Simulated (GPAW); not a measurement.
# Ti K-edge XANES of rock-salt (TiN)₁₋ₓ(TiC)ₓ at x = 0.25, part 3 of 3

What does the Ti K edge look like in rock-salt (TiN)₁₋ₓ(TiC)ₓ at x = 0.25?

GPAW 26.7.0; X-ray absorption from dipole matrix elements to empty bands, plane-wave PAW LDA.

So far. Step 5 (Spectrum with XCH, Ti atom 5): Main maxima below 29 eV (height): 4.6 eV (0.56) and 17.0 eV (2.51). A K edge sees empty p states. The first eV above the zero hold little dipole weight, as the lowest empty bands are of d character; the main edge, of 4p character, rises through 0.6 near 8 eV above the zero. Step 5 (Spectrum with XCH, Ti atom 5): The total-energy difference is 4970.34 eV.

### Step 7. Spectrum with XCH, N atom 14

The holes are 6.0 Å apart. The excited electron is kept in the cell, where it fills the lowest empty states and screens the hole. After the field has converged, empty bands are computed with the density fixed and the dipole matrix elements are summed.

The absorber has 6 Ti at 2.13 Å (octahedral).

The input, xas.py:

```python
import numpy as np
from ase import Atoms
from ase.parallel import parprint, paropen
from gpaw import GPAW, PW, FermiDirac, Mixer, MixerDif, setup_paths
from gpaw.test import gen
setup_paths.insert(0, '.')
gen('N', name='fch1s', xcname='LDA', corehole=(1, 0, 1), write_xml=True)
from gpaw.mpi import world
world.barrier()

atoms = Atoms('TiNTiNTiCTiCTiNTiNTiNTiN',
    cell=[[0, 4.262, 4.262],
     [4.262, 0, 4.262],
     [4.262, 4.262, 0]],
    scaled_positions=[[0.9976758, 0.9984513, 0.0017263],
     [0.749943, 0.2505085, 0.2502292],
     [0.9982159, 0.9983197, 0.5016885],
     [0.7500215, 0.2504954, 0.7500958],
     [0.9982949, 0.501988, 0.0000648],
     [0.7501118, 0.750443, 0.2500327],
     [0.9983575, 0.5022864, 0.4999317],
     [0.7500835, 0.7505603, 0.7501282],
     [0.5013113, 0.9987105, 0.000119],
     [0.2499848, 0.2504225, 0.2501636],
     [0.5017649, 0.9989713, 0.5002321],
     [0.2498994, 0.2502502, 0.75021],
     [0.5015514, 0.5025357, 0.9985384],
     [0.2499304, 0.7505062, 0.2500546],
     [0.5021922, 0.5024951, 0.4985846],
     [0.2500076, 0.7501226, 0.7500399]],
    pbc=True)
atoms.calc = calc = GPAW(legacy_gpaw=True, mode=PW(500, force_complex_dtype=True), xc='LDA', setups={13: 'fch1s'},
    kpts={'size': (5, 5, 5), 'gamma': True}, occupations=FermiDirac(0.1),
    charge=-1, mixer=Mixer(0.1, 5, 50), maxiter=150,
    convergence={'density': 0.0001, 'eigenstates': 1e-6}, txt='scf.txt')
energy = atoms.get_potential_energy() + calc.get_reference_energy()
ef = calc.get_fermi_level()
out = dict(energy=energy, fermi=ef, forces=atoms.get_forces().tolist())
parprint(f'all-electron energy {energy:.4f} eV, Fermi level {ef:.4f} eV')
ev = np.array([[calc.get_eigenvalues(k, s) for k in range(len(calc.get_ibz_k_points()))] for s in range(calc.get_number_of_spins())])
out['homo'], out['lumo'], out['counts'] = ev[ev < ef].max(), ev[ev > ef].min(), sorted(set((ev < ef).sum((0, 2)).tolist()))
out['filled'] = (ev[:, 0] < ef).sum(1).tolist()

from ase.units import Ha
from gpaw.xas import dipole_matrix_elements
nb = int(calc.get_number_of_electrons() / 2) + 121
top, nb = nb, nb + 8 + nb // 12
nscf = calc.fixed_density(kpts={'size': (6, 6, 6), 'gamma': True}, nbands=nb,
    convergence={'bands': top, 'eigenstates': 5e-3}, maxiter=60, txt='nscf.txt')
cell = atoms.cell.array
ops = [cell.T @ U.T @ np.linalg.inv(cell.T) for U in nscf.wfs.kd.symmetry.op_scc]
E = np.arange(-6, 30, 0.1)
fwhm = np.interp(E, [4, 25], [0.9, 3.5])
Y, X, zero, highest = 0, 0, 1e9, 1e9
for spin in range(nscf.get_number_of_spins()):
    wfs = nscf.wfs
    mine = wfs.bd.get_slice()  # this rank's bands
    A = dipole_matrix_elements(wfs.setups[13])
    eps = np.zeros((wfs.kd.nibzkpts, nb))
    d = np.zeros((3, A.shape[1], wfs.kd.nibzkpts, nb), complex)
    for kpt in wfs.kpt_u:
        if kpt.s == spin and 13 in kpt.P_ani:
            eps[kpt.k, mine] = kpt.eps_n * Ha
            d[:, :, kpt.k, mine] = (kpt.weight * wfs.nspins / 2) ** 0.5 * np.inner(A, kpt.P_ani[13])
    world.sum(eps)
    world.sum(d)
    T = np.einsum('amkn,bmkn->abkn', d, d.conj()).real
    T = sum(np.einsum('ai,ijkn,bj->abkn', R, T, R) for R in ops) / len(ops)
    empty = eps > ef
    zero, highest = min(zero, eps[empty].min()), min(highest, eps[:, top - 1].min())
    lines = [(eps, T, empty)] if spin == 0 else lines + [(eps, T, empty)]
for eps, T, empty in lines:
    f = np.einsum('aakn->akn', T).reshape(3, -1)
    x = eps.ravel() - zero
    w = np.interp(x, E, fwhm) / 2.35482
    g = np.exp(-0.5 * ((E[:, None] - x) / w) ** 2) / (w * (2 * np.pi) ** 0.5)
    Y = Y + (f * empty.ravel()) @ g.T
    X = X + (f * ~empty.ravel()) @ g.T
out.update(E=E.round(2).tolist(), xas=Y.tolist(), xes=X.tolist(), zero=zero, valid=highest - zero, nk=len(eps), nb=nb)
for i in range(0, len(E), 10):
    parprint(f'{E[i]:7.2f}', *(f'{v:10.3e}' for v in Y[:, i]))
import json
with paropen('out.json', 'w') as f:
    json.dump(out, f)
```

Started as:

```sh
> OMP_NUM_THREADS=1 mpirun -n 4 gpaw python xas.py
```

Numbers of over 12 decimals in the logs are rounded to 6 here.

Output:

```text
Input parameters:
  charge: -1
  convergence: {density: 0.0001,
                eigenstates: 1e-06}
  kpts: {gamma: True,
         size: (5, 5, 5)}
  maxiter: 150
  mixer: {backend: pulay,
          beta: 0.1,
          method: separate,
          nmaxold: 5,
          weight: 50}
  mode: {ecut: 500.0,
         force_complex_dtype: True,
         name: pw}
  occupations: {fixmagmom: False,
[...]
*p    :     0.074148
*d    :     0.000000
--------------------------------

Diagonalizing with gridspacing h=0.050

state   all-electron     PAW
-------------------------------
2s:      -1.332146    -1.333594
2p:      -0.925852    -0.929974
*d:                   -0.063788
*f:                   -0.013854
-------------------------------
all-electron energy -196011.8068 eV, Fermi level 11.6649 eV
[...]
28.00  1.245e-04  1.260e-04  1.238e-04
  29.00  1.491e-04  1.509e-04  1.455e-04
[key lines of the parts left out:]
Converged after 22 iterations.
Dipole moment: (0.539174, 0.517622, 1.389795) |e|*Ang
Free energy:   -174.187098
Fermi level: 11.66486
```

Wall time 12 min (4 MPI ranks of Arm Neoverse V1, shared host); peak memory 1.1 GiB; 48 min of CPU time.

The N K spectrum, N atom 14, excited-electron core hole (neutral cell) (energy from the lowest empty level; intensity scaled to a mean of 1 over the first 20 eV):

```tsv
E (eV)	isotropic	ε ∥ x	ε ∥ z
-2.0	0.00	0.00	0.00
-0.5	0.07	0.06	0.08
1.0	1.65	1.59	1.74
2.5	1.57	1.55	1.63
4.0	1.43	1.48	1.36
5.5	1.03	0.93	1.22
7.0	0.22	0.23	0.20
8.5	0.82	0.91	0.64
10.0	1.25	1.28	1.21
11.5	1.68	1.70	1.65
13.0	1.46	1.40	1.57
14.5	0.58	0.54	0.64
16.0	0.38	0.37	0.41
17.5	0.57	0.56	0.61
19.0	0.48	0.49	0.46
20.5	0.39	0.40	0.36
22.0	0.33	0.33	0.32
23.5	0.33	0.34	0.33
25.0	0.44	0.45	0.43
26.5	0.69	0.69	0.68
28.0	1.00	1.00	0.99
29.5	1.26	1.27	1.23
```

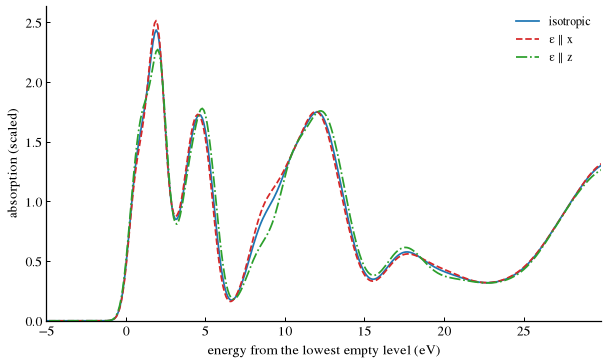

The N K edge, N atom 14, excited-electron core hole (neutral cell): main maxima at 1.9, 4.6 and 12.0 eV.

Main maxima below 24 eV (height): 1.9 eV (2.44), 4.6 eV (1.73), 12.0 eV (1.75) and 17.7 eV (0.58). A K edge sees empty p states; the first features are N p mixed into the empty d states of the Ti neighbours, and the broad ones above probably into the cations' higher empty bands.

The total-energy difference is 401.55 eV. One term is added: -7.76 eV, since the hole is spin-paired here and a spin-polarised one costs that much less in the free atom (computed apart). The photon energy is then 393.79 eV. The functional leaves an error in such absolute values: in the free atom LDA prices this hole 3.5 eV below PBE (computed apart), and PBE is itself good to a few eV.

### Step 8. Outcome

```yaml
absorber_and_edge: Ti K, atom 5 of the ground-state input (counted from 1)
surroundings: 2 C at 2.12 Å, 3 N at 2.13 Å and 1 N at 2.14 Å (octahedral)
highest_intensity_below_24_ev: 17.0 eV above the zero, height 2.51
photon_energy_of_the_zero_with_the_added_terms: 4947.7 eV (raw 4970.3 eV; LDA puts this hole about 13 eV below PBE, itself good to a few eV)
```

What this shows: The Ti K edge of atom 5, with 2 C at 2.12 Å, 3 N at 2.13 Å and 1 N at 2.14 Å (octahedral), has its highest intensity of the first 24 eV at 17.0 eV above the zero, near 4965 eV in photon energy (LDA puts this hole about 13 eV below PBE, itself good to a few eV), 2.5 times the mean level of the first 20 eV (Gaussian full width 0.94 eV up to 4 eV, rising linearly to 3.5 eV at 25 eV). At the Ti K edge of atom 5 polarisation matters most near 16.5 eV, where the curves differ by 0.3 on this scale. The strongest dipole feature below the main edge lies at 4.6 eV (height 0.56); the site lacks an inversion centre, which allows local p–d mixing besides the mixing with the neighbours' empty states; the run doesn't separate the two. Quadrupole 1s→3d transitions, which feed the pre-edge, are not in the dipole spectrum. The holes are only 6.0 Å apart, so the shape is probably not converged with cell size; no larger cell was run here.

[Banner, clock and machine lines of the logs are left out without a mark of their own.]

[Logs are printed without paths, hosts, clocks, repeated set-up lines and the standing remarks that a program may print on its own settings, such as how far it seeks lower states.]

[Hosts, paths, dates, database ids (printed as entryN), source tags and the programs' standing remarks are cut or masked in the printed files.]

[Lists of maxima count a maximum above −3 eV only where it reaches 4 % of the highest in the window and stands out from its surroundings by 2 % of it (1.5 % where it reaches 55 %); shoulders and weaker maxima are passed over, and of the rest the first, up to two pre-edge ones and the few strongest are named.]
